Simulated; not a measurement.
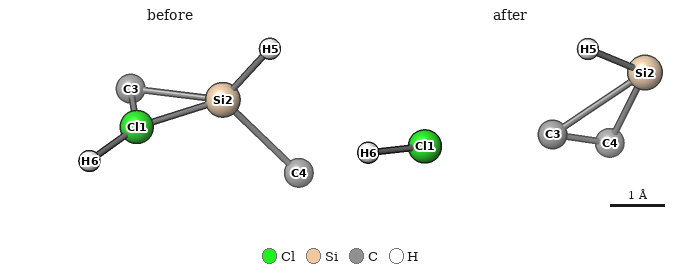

The structure of C₂H₂ClSi (charge −1) before (left) and after (right) a relaxation, at one scale.

The picture is a ball-and-stick view, seen at a tilt.



All numbers below come from RKS PBE-D4/def2-SVPD.

Input file:
```yaml
crystal:
  periodic: [false, false, false]
  atoms:
    - {symbol: Cl, position_ang: [0.126225, -0.179662, 1.103993]}
    - {symbol: Si, position_ang: [0.048871, 0.233685, -0.600380]}
    - {symbol: C, position_ang: [-0.645802, 0.939333, 0.983836]}
    - {symbol: C, position_ang: [-1.117407, -0.898596, -1.986292]}
    - {symbol: H, position_ang: [1.169693, 0.697589, -1.459641]}
    - {symbol: H, position_ang: [0.482347, -0.926372, 2.145387]}
basis:
  gaussian: {orbitals: def2-SVPD}
total_charge: -1
hamiltonian: {xc: pbe, dispersion: d4}
relax: {f_tol: 0.03, max_steps: 250}
```

Run as
```bash
dft run in.yaml --threads 2 --pin off --events-out ev --progress --plain --max-ram 4352MiB
```

**Summarise the run.**

Over 29 accepted moves (33 points after the start) the energy falls by 370.4 kcal/mol. The largest force component goes from 20 to 0.0047 eV/Å. The line search rejected the trial steps at points 13, 27, 29, 32 of the run, counted from 0. The forces were under the threshold at step 30 (counted from 0), but the run went on from there. The largest move after the best rigid fit is that of C3, 1.76 Å. By element the largest moves are C 1.76 Å, Si 1.65 Å, H 1.25 Å, Cl 1.14 Å. Among the contacts that change: Cl1–Si2 1.755 → 4.520 Å, C3–C4 3.524 → 1.310 Å, Cl1–C3 1.365 → 2.932 Å, Si2–C3 1.868 → 2.130 Å. New bonds form, among them: C3–C4 (3.52 → 1.31 Å). Bonds break, among them: Cl1–C3 (1.36 → 2.93 Å), Cl1–Si2 (1.76 → 4.52 Å). Bond angles that change, for instance: C3–Si2–C4 123.2° → 37.4°, C3–Si2–H5 130.7° → 75.1°, C4–Si2–H5 101.7° → 112.5°.

A run of the calculation behind this (6 atoms in its input) took 1.7 min (wall time) on 2 threads of Intel Xeon Platinum 8175M. The host was shared, and the program was a development build.
